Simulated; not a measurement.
# YPb2: which structure is lowest

Aim: relax 2 candidate structures of YPb2 by the same steps and rank them by energy.

Method: DFT PBE, scalar-relativistic, plane waves, PAW.

## (1) The starting structure

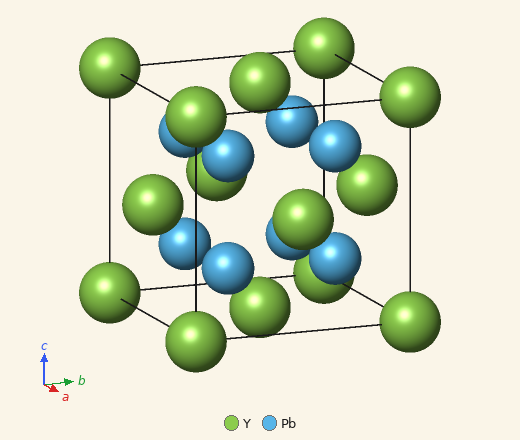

Start, viewed slightly off an axis; yttrium green, lead blue. Atoms on the faces are drawn again on the opposite ones. The cell drawn here is the conventional one.

Coordinates:

```cif
data_structure
_symmetry_space_group_name_H-M 'P 1'
_symmetry_Int_Tables_number 1
_cell_length_a 4.8868
_cell_length_b 4.8868
_cell_length_c 4.8868
_cell_angle_alpha 60.000
_cell_angle_beta 60.000
_cell_angle_gamma 60.000
_cell_volume 82.52
loop_
_atom_site_label
_atom_site_type_symbol
_atom_site_fract_x
_atom_site_fract_y
_atom_site_fract_z
_atom_site_occupancy
Y1 Y 0.00000 0.00000 0.00000 1
Pb1 Pb 0.25000 0.25000 0.25000 1
Pb2 Pb 0.75000 0.75000 0.75000 1
```

This is candidate A: fluorite type (Fm-3m, No. 225).

## (2) Quick check of gap, pressure and forces (candidate A)

Input file input.yaml:

```yaml
crystal:
  lattice:
    - [0.0, 3.45547893, 3.45547893]
    - [3.45547893, 0.0, 3.45547893]
    - [3.45547893, 3.45547893, 0.0]
  atoms:
    - { symbol: "Y", position: [0.0, 0.0, 0.0] }
    - { symbol: Pb, position: [0.25, 0.25, 0.25] }
    - { symbol: Pb, position: [0.75, 0.75, 0.75] }
basis:
  ecutwfc: 420
kpoints:
  mp_grid: { grid: [4, 4, 4] }
hamiltonian:
  xc: pbe
scf:
  occupations: { method: gaussian, width: 0.1 }
  lower_state_search: "off"
output:
  forces: true
  stress: true
  eigenvalues: true
```

Launch:

```bash
dft run input.yaml --threads 1 --pin off --max-ram 2560MiB --backend cpu --events-out ev --progress --plain --runs-dir out
```

Standard output, cut to the lines that bear on the results:

```text
[...]
SCF converged after 6 iterations
Free energy (F): -27661.088772 eV
[...]
E sigma→0 (E₀):  -27661.078344 eV
Entropy (-TS):   -0.020855 eV (-6.952 meV/atom)
Fermi energy:    12.453793 eV
[...]
--- Forces (eV/Å), atoms counted from 1 ---
  atom   1  Y     -0.00000000     0.00000000     0.00000000
  atom   2  Pb    -0.00000000     0.00000000    -0.00000000
  atom   3  Pb    -0.00000000    -0.00000000    -0.00000000
[...]
--- Stress (GPa, compression-positive) ---
       13.987807       0.000000       0.000000
        0.000000      13.987807      -0.000000
       -0.000000      -0.000000      13.987807
  P = ⅓ Tr σ = 13.9878 GPa (139.878 kbar)
--- Band table (eV; the first three rows and the last of 8) ---
  k-point 0: bands = ["-30.9205", "-11.0884", "-11.0884", "-11.0884", "-5.1296", "-5.1296", "-4.9368", "-4.9368", "-4.9368", "-4.8373", "-4.8373", "-4.8373", "-4.6424", "-4.6424", "0.8866", "6.0863", "9.2723", "9.2723", "9.2723", "13.4415", "13.4415", "15.1584", "15.1584", "15.1584"]
[...]
```

Run time: 2.1 s. Hardware: 1 thread of Arm Neoverse V1, shared host; peak memory 0.32 GiB.

The probe gives pressure 14.0 GPa, largest force 0.00 eV/Å, gap on this mesh none (metal). Stress or forces are large, so a loose relaxation on a coarse mesh comes first.

## (3) A loose first relaxation (candidate A)

input.yaml, as its differences from that of step 2:

```diff
@@ -22 +22,6 @@
   eigenvalues: true
+relax:
+  adjacent_minimum: "off"
+  f_tol: 0.04
+  max_steps: 70
+  cell: { stress_tol: 0.4 }
```

Launch:

```bash
dft run input.yaml --threads 1 --pin off --max-ram 2560MiB --backend cpu --events-out ev --progress --plain --runs-dir out
```

Standard output:

```text
Warning: RAYON_NUM_THREADS=1 ignored (pool sized by the plan → 1); use --threads N
Engine: dft, aarch64-unknown-linux-gnu
Pseudopotentials: kind: paw
Pseudopotential: Y, paw, valence charge 11, recommended cutoff 420 eV (normal), Y.paw
Pseudopotential: Pb, paw, valence charge 14, recommended cutoff 420 eV (normal), Pb.paw
Functional definition: PBE
  parameter kappa = 0.804
  parameter beta = 0.06672455060314922
  exchange = pbe_x(kappa = kappa, mu = beta*pi^2/3)
  correlation = pbe_c(beta = beta)
Crystal: 3 atoms, lattice volume = 82.519 Å³
Basis set: ecut = 420 eV, 1639 PW (Γ), exchange–correlation on 72×72×72 points (8 copies of the dense FFT grid, shifted against one another)
Bands: 24, of which v1, the nominal top of the filled ones, is band 20 counted from 1 (19 counted from 0)
Symmetry: 48 space group operations
Space group: Fm-3m (ITA 225), of the structure as read, at distance tolerance 4.4e-5 Å
k-points: 8 of 64
Non-local potential: Y, projectors of the file, l = 0: 3, l = 1: 2, l = 2: 2, l = 3: 1
Non-local potential: Pb, projectors of the file, l = 0: 2, l = 1: 2, l = 2: 2, l = 3: 2
PAW form: soft (Blöchl's): semilocal exchange-correlation on the pseudo side does not see the compensation charge
PAW one-centre angular grid: Y, 590 points (default); XC on 64 Gauss nodes
PAW one-centre angular grid: Pb, 590 points (default); XC on 64 Gauss nodes
Initial density: superposition of atomic densities (neutral atoms: chi_scale 0, normalization atom), corrected by the library's trained network
Initial wavefunctions: pseudopotential atomic-orbital guess
Functional: x = pbe(κ = 0.804, μ = 0.2195149727645171), c = pbe(β = 0.06672455060314922)
SCF iter   1: F=—  HF=-27661.086940 eV  |F-HF|=—  |Δ(HF+E_count)|=         —  Δρ=2.67e-3  dr2=1.55e-2  ethr=1.77e-3  ⟨swp⟩=6.2  Hψ=855  notcnv=0
preconditioner: auto → LDOS  [metal: Δε(μ)=0.085 eV  Ē_g=16.053 eV  σ=0.100 eV  W_gap=0.45  n_scr=14 (ndim 8)  ℏωp=24.9 eV  f_vac=0.024  D(μ)=3.64/eV (n_scr^D=26)  β→1.0]
SCF iter   2: F=—  HF=-27661.089046 eV  |F-HF|=—  |Δ(HF+E_count)|=   2.11e-3  Δρ=9.99e-4  dr2=1.97e-3  ethr=3.98e-5  ⟨swp⟩=2.0  Hψ=308  notcnv=0
SCF iter   3: F=—  HF=-27661.088778 eV  |F-HF|=—  |Δ(HF+E_count)|=   2.68e-4  Δρ=3.14e-4  dr2=1.36e-4  ethr=5.05e-6  ⟨swp⟩=2.5  Hψ=287  notcnv=0
SCF iter   4: F=—  HF=-27661.088773 eV  |F-HF|=—  |Δ(HF+E_count)|=   4.96e-6  Δρ=1.51e-4  dr2=1.75e-5  ethr=3.49e-7  ⟨swp⟩=2.0  Hψ=317  notcnv=0
SCF iter   5: F=—  HF=-27661.088771 eV  |F-HF|=—  |Δ(HF+E_count)|=   1.99e-6  Δρ=3.85e-5  dr2=2.23e-6  ethr=4.49e-8  ⟨swp⟩=2.0  Hψ=315  notcnv=0
SCF iter   6: F=-27661.088772 eV  HF=-27661.088772 eV  |F-HF|=4.35e-9  |Δ(HF+E_count)|=   2.66e-7  Δρ=7.45e-6  dr2=6.98e-8  ethr=2.56e-10  ⟨swp⟩=5.9  Hψ=1066  notcnv=0
SCF 1 converged in 6 iterations: F = -27661.088772 eV  dr2 = 6.98e-8
relax step   1: F+E_penalty+E_count = -27661.08877153 eV  Δ(F+E_penalty+E_count) = +0.000e0 eV  max|allowed force component| = 3.547e-17 eV/Å  Δτ_max = 0.0000 Å  P = +13.988 GPa  Ω = 82.519 Å³  (6 SCF iters, dr2 threshold 1.00e-7 eV, accepted)
Crystal: 3 atoms, lattice volume = 95.185 Å³
Basis set: ecut = 420 eV, 1837 PW (Γ), exchange–correlation on 72×72×72 points (8 copies of the dense FFT grid, shifted against one another)
Initial density: handed on by an earlier stage of this run
Initial wavefunctions: those handed on with the density
iter 1 solved again at ethr=4.30e-4 eV; its pass at ethr=3.10e-3 eV (dr2=1.68e-1 eV) is discarded
SCF iter   1: F=—  HF=-27661.794002 eV  |F-HF|=—  |Δ(HF+E_count)|=         —  Δρ=7.61e-3  dr2=1.67e-1  ethr=4.30e-4  ⟨swp⟩=1.0  Hψ=1218  notcnv=0
preconditioner: auto → LDOS  [insulator: Δε(μ)=0.333 eV  Ē_g=15.833 eV  σ=0.100 eV  W_gap=0.56  n_scr=14 (ndim 8)  ℏωp=23.2 eV  f_vac=0.036  D(μ)=1.94/eV (n_scr^D=14)  ε∞_Penn≈3.1  β→1.0]
SCF iter   2: F=—  HF=-27661.740425 eV  |F-HF|=—  |Δ(HF+E_count)|=   5.36e-2  Δρ=2.89e-3  dr2=4.87e-3  ethr=4.29e-4  ⟨swp⟩=3.6  Hψ=396  notcnv=0
SCF iter   3: F=—  HF=-27661.740593 eV  |F-HF|=—  |Δ(HF+E_count)|=   1.68e-4  Δρ=1.40e-3  dr2=1.84e-3  ethr=1.25e-5  ⟨swp⟩=2.0  Hψ=326  notcnv=0
SCF iter   4: F=—  HF=-27661.739852 eV  |F-HF|=—  |Δ(HF+E_count)|=   7.42e-4  Δρ=2.50e-4  dr2=7.68e-5  ethr=4.73e-6  ⟨swp⟩=2.0  Hψ=305  notcnv=0
SCF iter   5: F=—  HF=-27661.739849 eV  |F-HF|=—  |Δ(HF+E_count)|=   2.14e-6  Δρ=3.91e-5  dr2=1.27e-6  ethr=1.97e-7  ⟨swp⟩=2.0  Hψ=317  notcnv=0
SCF iter   6: F=-27661.739849 eV  HF=-27661.739849 eV  |F-HF|=1.45e-8  |Δ(HF+E_count)|=   5.77e-8  Δρ=5.13e-6  dr2=1.49e-8  ethr=7.69e-10  ⟨swp⟩=7.4  Hψ=931  notcnv=0
SCF 2 converged in 6 iterations: F = -27661.739849 eV  dr2 = 1.49e-8
relax step   2: F+E_penalty+E_count = -27661.73984935 eV  Δ(F+E_penalty+E_count) = -6.511e-1 eV  max|allowed force component| = 2.207e-17 eV/Å  Δτ_max = 0.0000 Å  P = +3.570 GPa  Ω = 95.185 Å³  energy of the carried Pulay correction = -1.166e-3 eV  (6 SCF iters, dr2 threshold 3.00e-7 eV, accepted)
Crystal: 3 atoms, lattice volume = 100.461 Å³
Basis set: ecut = 420 eV, 1989 PW (Γ), exchange–correlation on 72×72×72 points (8 copies of the dense FFT grid, shifted against one another)
iter 1 solved again at ethr=4.58e-5 eV; its pass at ethr=3.10e-3 eV (dr2=1.79e-2 eV) is discarded
SCF iter   1: F=—  HF=-27661.815902 eV  |F-HF|=—  |Δ(HF+E_count)|=         —  Δρ=2.45e-3  dr2=1.81e-2  ethr=4.58e-5  ⟨swp⟩=1.6  Hψ=1133  notcnv=0
preconditioner: auto → LDOS  [insulator: Δε(μ)=0.310 eV  Ē_g=13.793 eV  σ=0.100 eV  W_gap=0.69  n_scr=14 (ndim 8)  ℏωp=20.6 eV  f_vac=0.034  D(μ)=2.10/eV (n_scr^D=14)  ε∞_Penn≈3.2  β→1.0]
SCF iter   2: F=—  HF=-27661.810510 eV  |F-HF|=—  |Δ(HF+E_count)|=   5.39e-3  Δρ=9.03e-4  dr2=5.78e-4  ethr=4.58e-5  ⟨swp⟩=3.0  Hψ=354  notcnv=0
SCF iter   3: F=—  HF=-27661.810485 eV  |F-HF|=—  |Δ(HF+E_count)|=   2.49e-5  Δρ=4.14e-4  dr2=1.67e-4  ethr=1.48e-6  ⟨swp⟩=2.0  Hψ=318  notcnv=0
SCF iter   4: F=—  HF=-27661.810438 eV  |F-HF|=—  |Δ(HF+E_count)|=   4.62e-5  Δρ=1.39e-4  dr2=2.43e-5  ethr=4.29e-7  ⟨swp⟩=2.0  Hψ=282  notcnv=0
SCF iter   5: F=—  HF=-27661.810430 eV  |F-HF|=—  |Δ(HF+E_count)|=   8.28e-6  Δρ=2.81e-5  dr2=8.37e-7  ethr=6.23e-8  ⟨swp⟩=2.0  Hψ=318  notcnv=0
SCF iter   6: F=-27661.810430 eV  HF=-27661.810430 eV  |F-HF|=3.64e-9  |Δ(HF+E_count)|=   2.98e-7  Δρ=3.15e-6  dr2=7.26e-9  ethr=7.69e-10  ⟨swp⟩=6.5  Hψ=881  notcnv=0
SCF 3 converged in 6 iterations: F = -27661.810430 eV  dr2 = 7.26e-9
relax step   3: F+E_penalty+E_count = -27661.81042991 eV  Δ(F+E_penalty+E_count) = -7.058e-2 eV  max|allowed force component| = 1.542e-17 eV/Å  Δτ_max = 0.0000 Å  P = +0.867 GPa  Ω = 100.461 Å³  energy of the carried Pulay correction = -1.579e-3 eV  (6 SCF iters, dr2 threshold 3.00e-7 eV, accepted)
Crystal: 3 atoms, lattice volume = 102.278 Å³
iter 1 solved again at ethr=3.89e-6 eV; its pass at ethr=3.10e-3 eV (dr2=1.52e-3 eV) is discarded
SCF iter   1: F=—  HF=-27661.816243 eV  |F-HF|=—  |Δ(HF+E_count)|=         —  Δρ=7.86e-4  dr2=1.91e-3  ethr=3.89e-6  ⟨swp⟩=3.0  Hψ=1176  notcnv=0
preconditioner: auto → LDOS  [insulator: Δε(μ)=0.268 eV  Ē_g=13.682 eV  σ=0.100 eV  W_gap=0.65  n_scr=14 (ndim 8)  ℏωp=20.4 eV  f_vac=0.034  D(μ)=2.06/eV (n_scr^D=14)  ε∞_Penn≈3.2  β→1.0]
SCF iter   2: F=—  HF=-27661.815681 eV  |F-HF|=—  |Δ(HF+E_count)|=   5.62e-4  Δρ=2.94e-4  dr2=7.48e-5  ethr=3.89e-6  ⟨swp⟩=2.8  Hψ=331  notcnv=0
SCF iter   3: F=—  HF=-27661.815683 eV  |F-HF|=—  |Δ(HF+E_count)|=   2.49e-6  Δρ=1.21e-4  dr2=1.45e-5  ethr=1.92e-7  ⟨swp⟩=2.0  Hψ=319  notcnv=0
SCF iter   4: F=—  HF=-27661.815678 eV  |F-HF|=—  |Δ(HF+E_count)|=   5.40e-6  Δρ=2.65e-5  dr2=9.74e-7  ethr=3.71e-8  ⟨swp⟩=2.0  Hψ=293  notcnv=0
SCF iter   5: F=-27661.815678 eV  HF=-27661.815678 eV  |F-HF|=7.11e-9  |Δ(HF+E_count)|=   1.66e-7  Δρ=4.24e-6  dr2=1.61e-8  ethr=7.69e-10  ⟨swp⟩=6.9  Hψ=890  notcnv=0
SCF 4 converged in 5 iterations: F = -27661.815678 eV  dr2 = 1.61e-8
relax step   4: F+E_penalty+E_count = -27661.81567779 eV  Δ(F+E_penalty+E_count) = -5.248e-3 eV  max|allowed force component| = 1.465e-17 eV/Å  Δτ_max = 0.0000 Å  P = +0.094 GPa  Ω = 102.278 Å³  energy of the carried Pulay correction = -1.712e-3 eV  (5 SCF iters, dr2 threshold 3.00e-7 eV, accepted)
Initial wavefunctions: pseudopotential atomic-orbital guess (no wavefunctions were taken with the density)
iter 1 solved again at ethr=4.89e-8 eV; its pass at ethr=3.10e-3 eV (dr2=1.91e-5 eV) is discarded
SCF iter   1: F=—  HF=-27661.817283 eV  |F-HF|=—  |Δ(HF+E_count)|=         —  Δρ=1.25e-4  dr2=2.40e-6  ethr=4.89e-8  ⟨swp⟩=3.5  Hψ=1458  notcnv=0
preconditioner: auto → LDOS  [insulator: Δε(μ)=0.262 eV  Ē_g=13.648 eV  σ=0.100 eV  W_gap=0.63  n_scr=14 (ndim 8)  ℏωp=20.4 eV  f_vac=0.032  D(μ)=2.03/eV (n_scr^D=14)  ε∞_Penn≈3.2  β→1.0]
SCF iter   2: F=—  HF=-27661.817314 eV  |F-HF|=—  |Δ(HF+E_count)|=   3.17e-5  Δρ=2.73e-5  dr2=5.81e-7  ethr=6.15e-9  ⟨swp⟩=2.0  Hψ=318  notcnv=0
SCF iter   3: F=—  HF=-27661.817314 eV  |F-HF|=—  |Δ(HF+E_count)|=   2.54e-7  Δρ=9.26e-6  dr2=6.54e-8  ethr=1.49e-9  ⟨swp⟩=2.0  Hψ=318  notcnv=0
SCF iter   4: F=—  HF=-27661.817314 eV  |F-HF|=—  |Δ(HF+E_count)|=   1.20e-8  Δρ=2.00e-6  dr2=2.76e-9  ethr=1.68e-10  ⟨swp⟩=2.0  Hψ=318  notcnv=0
SCF iter   5: F=-27661.817314 eV  HF=-27661.817314 eV  |F-HF|=7.28e-12  |Δ(HF+E_count)|=  3.27e-11  Δρ=2.12e-7  dr2=2.77e-11  ethr=4.92e-12  ⟨swp⟩=4.6  Hψ=721  notcnv=0
SCF 5 converged in 5 iterations: F = -27661.817314 eV  dr2 = 2.77e-11
relax step   5: F+E_penalty+E_count = -27661.81731395 eV  Δ(F+E_penalty+E_count) = -1.636e-3 eV  max|allowed force component| = 2.005e-17 eV/Å  Δτ_max = 0.0000 Å  P = +0.106 GPa  Ω = 102.278 Å³  stress off target by 1.06e-1 GPa  SCF on the basis re-selected at this cell (its energy is not comparable with the rows above)  (5 SCF iters)
basis re-selected at this cell: Δ(F+E_penalty+E_count) = -1.636e-3 eV, ΔP = +0.011 GPa vs the last step (what re-selecting the basis moved, of the pressure what is left beyond the Pulay correction that the steps carried, after the strain that the cell walked since its last selection, with what the two solves' SCF thresholds leave and, on support functions, any second-order correction that the steps lacked; it is no measure of the basis error at this ecutwfc). This SCF's stress stands 1.06e-1 GPa from its target on what of the cell is left free (relax.cell.stress_tol is 4.00e-1 GPa) and its largest allowed force component is 2.00e-17 eV/Å (relax.f_tol is 4.00e-2 eV/Å): within both
SCF converged after 5 iterations
Free energy (F): -27661.817314 eV
Harris-Foulkes:  -27661.817314 eV  (|F-HF|=7.28e-12)
Internal energy: -27661.807167 eV  (E = F + TS)
E sigma→0 (E₀):  -27661.812241 eV
Entropy (-TS):   -0.010147 eV (-3.382 meV/atom)
Fermi energy:    9.281173 eV
--- Per-component energies (eV) ---
  E_band       = -253.319413
  E_kinetic    = 884.949960
  E_local      = -3039.358501  (includes V_loc(G=0)·N_el)
  E_nonlocal   = 748.873536
  E_hartree    = 1172.399359
  E_xc         = -613.342726
  E_vxc        = -462.435504  (∫ρ·V_xc dr)
  E_paw        = -23640.785880  (= ΣΔE_a)
  E_vpaw       = -730.147844  (= ΣTr[D̂ρ^β])
  E_aug_tail   = 0.000098  (compensation charges beyond the density's cutoff)
  E_ewald      = -3174.543013
  E_smearing   = -0.010147  (= −TS)
  E_closure    = 0.000000  (closes the sum)
  Σ components = -27661.817314   (vs F -27661.817314, Δ=0.00e0)
--- Forces (eV/Å), atoms counted from 1 ---
  atom   1  Y     -0.00000000     0.00000000     0.00000000
  atom   2  Pb    -0.00000000     0.00000000    -0.00000000
  atom   3  Pb     0.00000000     0.00000000     0.00000000
  max |Σ_I F_I| component: 1.62e-17 eV/Å
--- Stress (GPa, compression-positive) ---
        0.105752      -0.000000      -0.000000
       -0.000000       0.105752      -0.000000
       -0.000000      -0.000000       0.105752
  P = ⅓ Tr σ = 0.1058 GPa (1.058 kbar)
--- Band table (eV; the first three rows and the last of 8) ---
  k-point 0: bands = ["-34.3669", "-14.3828", "-14.3828", "-14.3828", "-7.7487", "-7.7487", "-7.6800", "-7.6800", "-7.6800", "-7.6095", "-7.6095", "-7.6095", "-7.4975", "-7.4975", "-0.9962", "2.6529", "6.9330", "6.9330", "6.9330", "10.4106", "10.4106", "11.6475", "11.6475", "11.6475"]
  k-point 1: bands = ["-34.3667", "-14.3869", "-14.3828", "-14.3828", "-7.7122", "-7.7122", "-7.6866", "-7.6721", "-7.6721", "-7.6197", "-7.6197", "-7.6162", "-7.5352", "-7.5352", "-0.5438", "1.8427", "7.2637", "7.2637", "8.0643", "9.5187", "9.5963", "9.5963", "11.4786", "11.4786"]
  k-point 2: bands = ["-34.3665", "-14.3909", "-14.3827", "-14.3827", "-7.6643", "-7.6586", "-7.6586", "-7.6521", "-7.6359", "-7.6359", "-7.6255", "-7.6255", "-7.6226", "-7.6226", "0.3928", "0.7425", "7.6679", "7.6679", "8.1341", "8.9652", "9.2572", "9.2572", "10.6098", "10.6098"]
  k-point 7: bands = ["-34.3664", "-14.3880", "-14.3880", "-14.3828", "-7.6924", "-7.6924", "-7.6891", "-7.6708", "-7.6483", "-7.6483", "-7.6350", "-7.6246", "-7.5564", "-7.5564", "0.8123", "0.8123", "5.8353", "6.2079", "8.6324", "8.6324", "9.8046", "10.5812", "11.2104", "12.6774"]
--- Relaxed structure (4 steps of the walk, 4 accepted, 1 SCFs on fresh bases) ---
  F+E_penalty+E_count = -27661.81731395 eV   max|allowed force component| = 2.005e-17 eV/Å   (the final SCF, on the basis selected at the relaxed cell)
  cell:  # Å, volume = 102.2775 Å³
    - [-8.375517779072128e-34, 3.711790131562212, 3.711790131562212]
    - [3.711790131562212, -5.381986709745967e-34, 3.711790131562212]
    - [3.711790131562212, 3.711790131562212, -9.872283313735207e-34]
  atoms:
    - { symbol: Y, position: [4.448683313821661e-35, -6.712939747610173e-35, -3.422994501934557e-35] }
    - { symbol: Pb, position: [0.24999999999999997, 0.24999999999999997, 0.24999999999999997] }
    - { symbol: Pb, position: [0.75, 0.75, 0.75] }
```

Wall time 7.9 s (1 thread of Arm Neoverse V1, shared host); peak memory 0.35 GiB.

Relaxation path:

| step | E - E(step 1) (eV/cell) | largest force component (eV/Å) | pressure (GPa) | volume (Å³) |
| --- | --- | --- | --- | --- |
| 1 | 0.0000 | 0.0000 | 13.99 | 82.52 |
| 2 | -0.6511 | 0.0000 | 3.57 | 95.19 |
| 3 | -0.7217 | 0.0000 | 0.87 | 100.46 |
| 4 | -0.7269 | 0.0000 | 0.09 | 102.28 |
| 5 | -0.7285 | 0.0000 | 0.11 | 102.28 |

Step 1 is the start. Step 5 repeats the geometry before it on a plane-wave basis chosen anew for that cell, so its energy need not be comparable with the rows above.

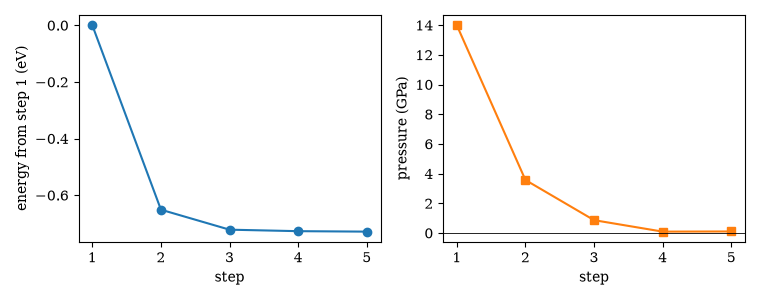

Energy and pressure along the relaxation.

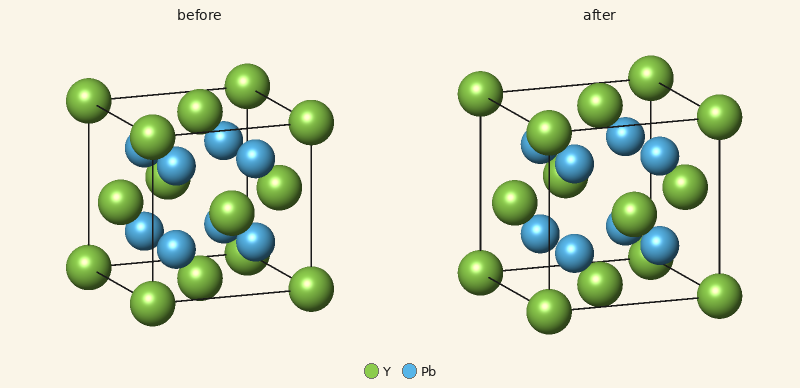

Before and after, at one scale.

Lengths and angles in the start's conventional setting:

|  | before | after | change |
| --- | --- | --- | --- |
| a (Å) | 6.911 | 7.424 | +7.4 % |
| b (Å) | 6.911 | 7.424 | +7.4 % |
| c (Å) | 6.911 | 7.424 | +7.4 % |
| volume (Å³/atom) | 27.51 | 34.09 | +23.9 % |
| shortest distance (Å) | 2.993 | 3.215 | +7.4 % |
| space group (0.01 Å) | Fm-3m | Fm-3m | same |

The run keeps the 48 symmetry operations of the start, so it could not have lowered the symmetry.

(Continued in part 2 of 3.)
